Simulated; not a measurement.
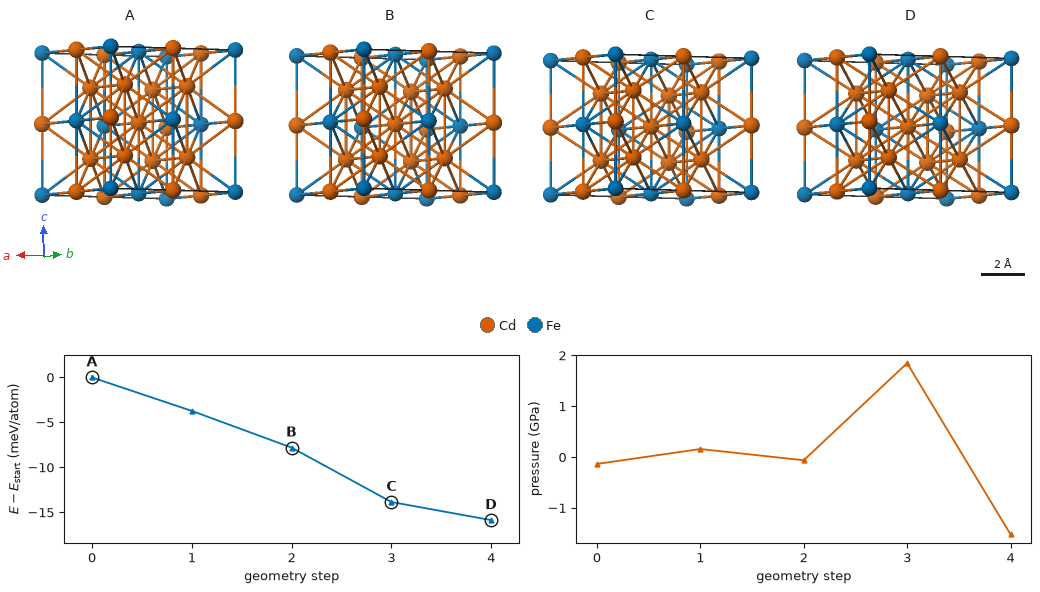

Frames of a relaxation of a crystal of Cd3Fe (built on the BiF3 (D0_3) type), marked on the history of the run. The picture is a ball-and-stick view of the conventional cell (2 times the calculation's cell), seen from a free direction. Lengths and directions refer to the drawn axes.

Case: antiferromagnetic, doubled cell, propagation vector (0, 1/2, 1/2).

Method: DFT PBE, scalar-relativistic, plane waves, PAW.

Input file:
```yaml
crystal:
  lattice:
    - [0.0, 3.3620524758, 3.3620524758]
    - [6.7241049516, 3.3620524758, 3.3620524758]
    - [6.7241049516, 6.7241049516, 0.0]
  atoms:
    - { symbol: Cd, position: [0.25, 0.25, 0.0] }
    - { symbol: Cd, position: [0.75, 0.75, 0.0] }
    - { symbol: Cd, position: [0.5, 0.5, 0.0] }
    - { symbol: Fe, position: [1.0, 0.0, 1.0], spin: 3.0 }
    - { symbol: Cd, position: [0.25, 0.25, 0.5] }
    - { symbol: Cd, position: [0.75, 0.75, 0.5] }
    - { symbol: Cd, position: [0.5, 0.5, 0.5] }
    - { symbol: Fe, position: [1.0, 0.0, 0.5], spin: -3.0 }
basis:
  ecutwfc: 420
kpoints:
  mp_grid: { grid: [12, 12, 6] }
hamiltonian:
  xc: pbe
scf:
  occupations: { method: gaussian, width: 0.1 }
  lower_state_search: "off"
output:
  forces: true
  stress: true
  eigenvalues: true
  populations: true
magnetization:
  spin_polarized: true
relax:
  adjacent_minimum: "off"
  f_tol: 0.01
  max_steps: 60
  cell: { stress_tol: 0.05 }
```

Command:
```bash
dft run input.yaml --threads 1 --pin off --max-ram 2560MiB --backend cpu --events-out ev --progress --plain --runs-dir out
```

**What happens along the run?**

The run was cut off at its time limit before the relaxation converged, so the last structure is only a point on the way. The energy falls by 15.9 meV per atom in 4 geometry steps. All forces vanish by symmetry, so only the cell relaxes. Pressure: −0.13 GPa at the start and −1.52 GPa at the end. No atom moves by more than 0.005 Å relative to the cell. The volume changes by +1.6 %, with a 6.724 → 7.669 Å (+14.0 %), b = c 6.724 → 6.345 Å (−5.6 %). Among the contacts that change: Cd1–Cd6 3.362 → 3.172 Å, Cd3–Fe8 3.362 → 3.172 Å, Cd1–Cd3 2.912 → 2.951 Å, Cd1–Fe4 2.912 → 2.951 Å. The space group (tolerance 0.01 Å) goes from Fm-3m (No. 225) to I4/mmm (No. 139). Cost: 11 min on 1 thread of Arm Neoverse V2, on a shared host, peak memory 1.7 GiB. From step 0 to 2: energy −7.8 meV per atom. From step 2 to 3: volume −2.6 %, energy −6.0 meV per atom. From step 3 to 4: volume +4.3 %, energy −2.0 meV per atom.

| step | E − E(0), meV/atom | pressure, GPa | volume, Å³/atom |
| --- | --- | --- | --- |
| 0 | 0.00 | -0.13 | 19.001 |
| 1 | -3.72 | 0.16 | 18.933 |
| 2 | -7.80 | -0.06 | 18.992 |
| 3 | -13.84 | 1.85 | 18.498 |
| 4 | -15.85 | -1.52 | 19.296 |
